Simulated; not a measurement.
# LuGaN2 (ordered alloy on rocksalt lattice): Wannier functions and tight-binding models

Where do the localised orbitals of LuGaN2 (ordered alloy on rocksalt lattice) sit, how far are they spread, and how do the settings change that? The runs, in order: PBE, anion s p, 6×6×4; PBE, anion s p, 4×4×4; PBE, anion s p, 8×8×6; PBE, anion p, 6×6×4; PBE, metal d and anion p, 6×6×4; PBE, metal d, 6×6×4 (level, trial orbitals, Wannier mesh).

Computed with an electronic-structure code (plane waves, PAW, unless a step's input says otherwise).

1 further run of the same task is left out (it didn't finish).

## 1. The system as given

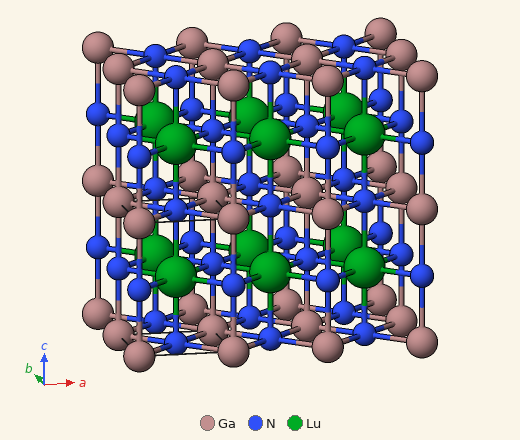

The starting structure, seen slightly off an axis (gallium pink, nitrogen blue, lutetium green). 3×2×2 cells are drawn. Atoms on the faces are drawn again on the opposite ones.

As a file:

```xyz
4
Lattice="3.2171 0.0000 0.0000 0.0000 3.2171 0.0000 0.0000 0.0000 4.5545" Properties=species:S:1:pos:R:3 pbc="T T T"
Ga    0.0000    0.0000    0.0000
N     0.0000    0.0000    2.2773
Lu    1.6085    1.6085    2.2773
N     1.6085    1.6085    0.0000
```

The cell was relaxed beforehand with r2SCAN; those runs aren't shown. No run includes spin-orbit coupling, which matters for Lu.

## 2. PBE, anion s p, 6×6×4

Input file input.yaml:

```yaml
crystal:
  lattice:
    - [3.2170594574, 0.0, 0.0]
    - [0.0, 3.2170594574, 0.0]
    - [0.0, 0.0, 4.5545266338]
  atoms:
    - { symbol: Ga, position: [0.0, 0.0, 0.0] }
    - { symbol: "N", position: [0.0, 0.0, 0.5] }
    - { symbol: Lu, position: [0.5, 0.5, 0.5] }
    - { symbol: "N", position: [0.5, 0.5, 0.0] }
kpoints:
  mp_grid: { grid: [6, 6, 4] }
  band_path:
    path:
      - [[0.0, 0.0, 0.0], [1.692829226454e-51, 0.5, 0.0], [0.5, 0.5, 0.0], [0.0, 0.0, 0.0], [0.0, 0.0, 0.5], [1.692829226454e-51, 0.5, 0.5], [0.5, 0.5, 0.5], [0.0, 0.0, 0.5]]
      - [[1.692829226454e-51, 0.5, 0.0], [1.692829226454e-51, 0.5, 0.5]]
      - [[0.5, 0.5, 0.0], [0.5, 0.5, 0.5]]
    npoints: 10
hamiltonian:
  xc: pbe
scf:
  occupations: { method: fermi_dirac, width: 0.02 }
  n_extra_bands: 6
output:
  forces: false
  stress: false
  eigenvalues: true
  wannier:
    kmesh: [6, 6, 4]
    projections: [{ species: "N", l: s, shell: 2 }, { species: "N", l: p, shell: 2 }]
    minimise: true
    write_hr: true
    conv_tol: 1.0e-08
    max_iter: 3000
  write_density: true
  write_potential: true
  elf: true
  volumetric_format: npy
```

The run is started by

```console
$ dft run input.yaml --threads 4 --pin off --max-ram 3686MiB --backend cpu --events-out ev --progress --plain --runs-dir out
```

What it wrote, cut to the lines that bear on the results:

```text
Warning: RAYON_NUM_THREADS=4 ignored (pool sized by the plan → 4); use --threads N
Lu: projections on atomic orbitals take those of the free atom [Kr 4d10] 4f14 5s2 5p6 5d1 6s2, of charge +0.00 (hamiltonian.pseudopotentials.projection_atoms); the dataset's partial waves leave at most 5.1e-5 of an orbital's norm unspanned inside its sphere
scf.n_extra_bands = 6 over 24 filled bands (N_el = 48.0): the run solves 30 bands
[...]
Pseudopotentials: kind: paw
Pseudopotential: Ga, paw, valence charge 13, recommended cutoff 420 eV (normal), Ga.paw
Pseudopotential: N, paw, valence charge 5, recommended cutoff 420 eV (normal), N.paw
Pseudopotential: Lu, paw, valence charge 25, recommended cutoff 420 eV (normal), Lu.paw
[...]
NSCF: frozen V_eff on 34 k-points
the Wannier pass solved 34 of the 144 points of its mesh, and has the states at the others by symmetry: states obtained by the crystal's operations at points that were solved too leave a residual of 2.68e-13 eV (read by the count's bands and the next), within 6.67e-6 eV
SCF converged after 7 iterations
Free energy (F): -19286.196745 eV
[...]
E sigma→0 (E₀):  -19286.196430 eV
Entropy (-TS):   -0.000629 eV (-0.157 meV/atom)
Fermi energy:    14.918530 eV
[...]
--- Band table (eV; the first three rows and the last of 30) ---
[...]
Wannier search: line search 1 of at most 3000: gauge-dependent spread (as the search counts it) 2.9114751 Å², largest recent change 1.6e-1 Å² and fall left 3.2e-4 Å² against conv_tol 1.0e-8 Å², 0 stops escaped
```

It took 4.7 s on 4 threads of Arm Neoverse V1, shared host; peak memory 0.41 GiB.

wannier.win names the bands that the functions span: combinations of 5-25 (counted from 1; 24 are filled by count, though the bands overlap). Combinations are drawn from entangled bands, so such a model needn't follow any one band.

The head of wannier.spreads.toml:

```toml
omega_i_ang2 = 18.66895167710348
omega_d_ang2 = 0.002432594337084611
omega_od_ang2 = 1.8663142274212454
omega_total_ang2 = 20.537698498861808
least_projectability = 0.6560089948303022
b_vectors_match_mmn = true
n_iter = 50
converged = true
rejected_fitted_steps = 1
```

The functions (centres in Å, on-site energies from the highest level of the last filled band):

```csv
n,x,y,z,spread (Å²),on-site (eV),nearest atoms,distance (Å)
1,-0.255,0.255,2.510,2.402,-5.813,N2,0.43
2,1.843,1.374,0.274,2.589,-6.193,N4,0.43
3,-0.061,0.061,1.866,2.467,-6.236,N2,0.42
4,0.399,0.075,2.360,2.474,-5.095,N2,0.41
5,-0.075,-0.399,2.360,2.474,-5.095,N2,0.41
6,1.700,1.517,-0.379,2.654,-4.973,N4,0.40
7,1.206,1.543,0.048,2.739,-6.013,N4,0.41
8,1.674,2.011,0.048,2.739,-6.013,N4,0.41
```

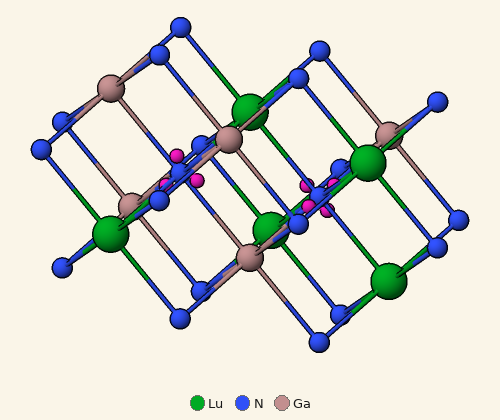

The centres of one cell as small magenta balls, with the atoms within 3.1 Å of them; no cell is drawn.

The largest hoppings ⟨m, 0|H|n, R⟩, one of each Hermitian pair (signs follow the phases of the functions):

```csv
m,n,R,distance (Å),t (eV)
2,6,0 0 0,0.68,3.133
1,4,0 0 0,0.69,-2.827
1,5,0 0 0,0.69,2.827
4,5,0 0 0,0.67,2.540
2,8,0 0 0,0.70,-2.338
2,7,0 0 0,0.70,2.338
6,8,0 0 0,0.65,2.288
6,7,0 0 0,0.65,-2.288
```

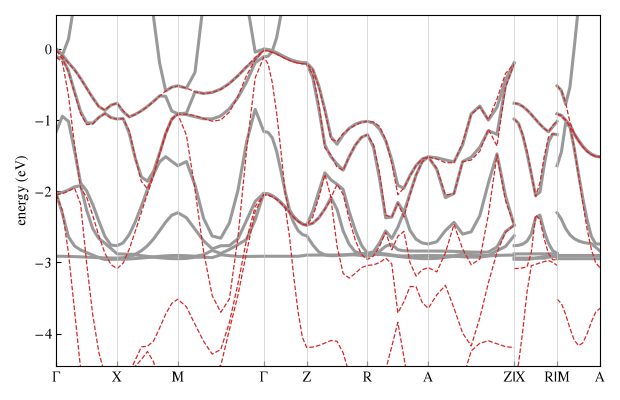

Computed bands near the Fermi level (grey) and the bands interpolated from the model (red, dashed), from the highest level of the last filled band. Only the window of the computed bands is shown.

Along the path each interpolated band stays within 0.54, 0.24, 0.34, 0.27, 0.92, 0.54, 0.13, 0.12 eV of the nearest computed level, from the lowest band up.

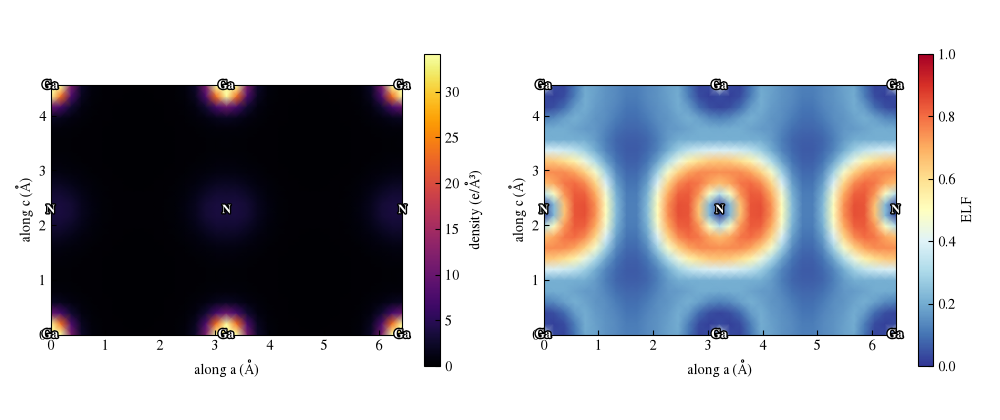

Density (left) and ELF (right) in a lattice plane of the grid's cell (edges 3.22 and 4.55 Å, at 0.000 of the third edge), which holds Ga and N. Only atoms in the plane are labelled; the density scale stops at 34.12 e/Å³. Both are smooth fields of the valence electrons: close to the nuclei they are not physical.

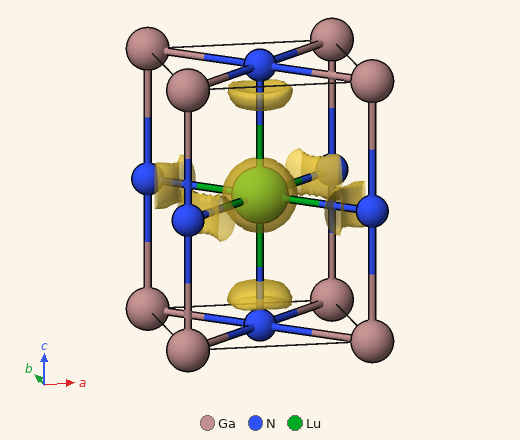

Surface of ELF = 0.82, drawn in one cell.

Maxima of ELF outside the ion cores: 0.88 in the shell around N, 0.6 Å from N.

## 3. PBE, anion s p, 4×4×4

input.yaml, as its differences from that of step 2:

```diff
@@ -28,3 +28,3 @@
   wannier:
-    kmesh: [6, 6, 4]
+    kmesh: [4, 4, 4]
     projections: [{ species: "N", l: s, shell: 2 }, { species: "N", l: p, shell: 2 }]
@@ -34,5 +34 @@
     max_iter: 3000
-  write_density: true
-  write_potential: true
-  elf: true
-  volumetric_format: npy
```

The run is started by

```console
$ dft run input.yaml --threads 4 --pin off --max-ram 3686MiB --backend cpu --events-out ev --progress --plain --runs-dir out
```

What it wrote, cut to the lines that bear on the results:

```text
Warning: RAYON_NUM_THREADS=4 ignored (pool sized by the plan → 4); use --threads N
Lu: projections on atomic orbitals take those of the free atom [Kr 4d10] 4f14 5s2 5p6 5d1 6s2, of charge +0.00 (hamiltonian.pseudopotentials.projection_atoms); the dataset's partial waves leave at most 5.1e-5 of an orbital's norm unspanned inside its sphere
scf.n_extra_bands = 6 over 24 filled bands (N_el = 48.0): the run solves 30 bands
[...]
Pseudopotentials: kind: paw
[...]
SCF converged after 7 iterations
Free energy (F): -19286.196745 eV
[...]
E sigma→0 (E₀):  -19286.196430 eV
Entropy (-TS):   -0.000629 eV (-0.157 meV/atom)
Fermi energy:    14.918530 eV
[...]
--- Band table (eV; the first three rows and the last of 30) ---
[...]
Wannier search: line search 1 of at most 3000: gauge-dependent spread (as the search counts it) 2.6599136 Å², largest recent change 1.0e-1 Å² and fall left 2.2e-4 Å² against conv_tol 1.0e-8 Å², 0 stops escaped
```

Wall time 3.9 s (4 threads of Arm Neoverse V1, shared host); peak memory 0.36 GiB.

wannier.win names the bands that the functions span: combinations of 5-25 (counted from 1; 24 are filled by count, though the bands overlap). Combinations are drawn from entangled bands, so such a model needn't follow any one band.

The head of wannier.spreads.toml:

```toml
omega_i_ang2 = 14.510961931372734
omega_d_ang2 = 0.0024962853795295224
omega_od_ang2 = 1.641172211716509
omega_total_ang2 = 16.15463042846877
least_projectability = 0.6560089948303022
b_vectors_match_mmn = true
n_iter = 57
converged = true
rejected_fitted_steps = 0
```

The functions (centres in Å, on-site energies from the highest level of the last filled band):

```csv
n,x,y,z,spread (Å²),on-site (eV),nearest atoms,distance (Å)
1,0.164,0.164,2.657,2.023,-6.480,N2,0.45
2,1.438,1.778,0.346,2.006,-5.649,N4,0.42
3,0.164,0.164,1.898,2.023,-6.480,N2,0.44
4,-0.402,0.048,2.277,2.061,-4.618,N2,0.40
5,0.046,-0.402,2.277,2.061,-4.618,N2,0.40
6,1.440,1.776,-0.348,2.007,-5.632,N4,0.42
7,2.026,1.668,0.001,1.987,-5.969,N4,0.42
8,1.551,1.191,0.001,1.987,-5.965,N4,0.42
```

Along the path each interpolated band stays within 0.18, 0.24, 0.33, 0.34, 0.92, 0.54, 0.17, 0.10 eV of the nearest computed level, from the lowest band up.

## 4. PBE, anion s p, 8×8×6

input.yaml, as its differences from that of step 3:

```diff
@@ -28,3 +28,3 @@
   wannier:
-    kmesh: [4, 4, 4]
+    kmesh: [8, 8, 6]
     projections: [{ species: "N", l: s, shell: 2 }, { species: "N", l: p, shell: 2 }]
```

The run is started by

```console
$ dft run input.yaml --threads 4 --pin off --max-ram 3686MiB --backend cpu --events-out ev --progress --plain --runs-dir out
```

What it wrote, cut to the lines that bear on the results:

```text
Warning: RAYON_NUM_THREADS=4 ignored (pool sized by the plan → 4); use --threads N
Lu: projections on atomic orbitals take those of the free atom [Kr 4d10] 4f14 5s2 5p6 5d1 6s2, of charge +0.00 (hamiltonian.pseudopotentials.projection_atoms); the dataset's partial waves leave at most 5.1e-5 of an orbital's norm unspanned inside its sphere
scf.n_extra_bands = 6 over 24 filled bands (N_el = 48.0): the run solves 30 bands
[...]
Pseudopotentials: kind: paw
[...]
SCF converged after 7 iterations
Free energy (F): -19286.196745 eV
[...]
E sigma→0 (E₀):  -19286.196430 eV
Entropy (-TS):   -0.000629 eV (-0.157 meV/atom)
Fermi energy:    14.918530 eV
[...]
--- Band table (eV; the first three rows and the last of 30) ---
[...]
Wannier search: line search 1 of at most 3000: gauge-dependent spread (as the search counts it) 3.0970788 Å², largest recent change 2.1e-1 Å² and fall left 3.3e-4 Å² against conv_tol 1.0e-8 Å², 0 stops escaped
```

Run time: 7.6 s. Hardware: 4 threads of Arm Neoverse V1, shared host; peak memory 0.55 GiB.

wannier.win names the bands that the functions span: combinations of 5-25 (counted from 1; 24 are filled by count, though the bands overlap). Combinations are drawn from entangled bands, so such a model needn't follow any one band.

The head of wannier.spreads.toml:

```toml
omega_i_ang2 = 22.605537070274238
omega_d_ang2 = 0.0032869553852427017
omega_od_ang2 = 2.004438314470983
omega_total_ang2 = 24.613262340130465
least_projectability = 0.6317048462288235
b_vectors_match_mmn = true
n_iter = 56
converged = true
rejected_fitted_steps = 0
```

The functions (centres in Å, on-site energies from the highest level of the last filled band):

```csv
n,x,y,z,spread (Å²),on-site (eV),nearest atoms,distance (Å)
1,-0.224,-0.224,2.561,2.855,-5.936,N2,0.42
2,1.833,1.833,0.275,3.172,-6.029,N4,0.42
3,-0.101,-0.101,1.882,2.798,-6.274,N2,0.42
4,0.397,-0.066,2.331,3.033,-5.019,N2,0.41
5,-0.066,0.397,2.331,3.033,-5.019,N2,0.41
6,1.708,1.708,-0.373,3.358,-5.062,N4,0.40
7,1.214,1.675,0.047,3.182,-6.053,N4,0.40
8,1.675,1.214,0.047,3.182,-6.053,N4,0.40
```

Along the path each interpolated band stays within 0.34, 0.24, 0.34, 0.29, 0.99, 0.63, 0.14, 0.09 eV of the nearest computed level, from the lowest band up.

(Part 1 of 3 ends here.)
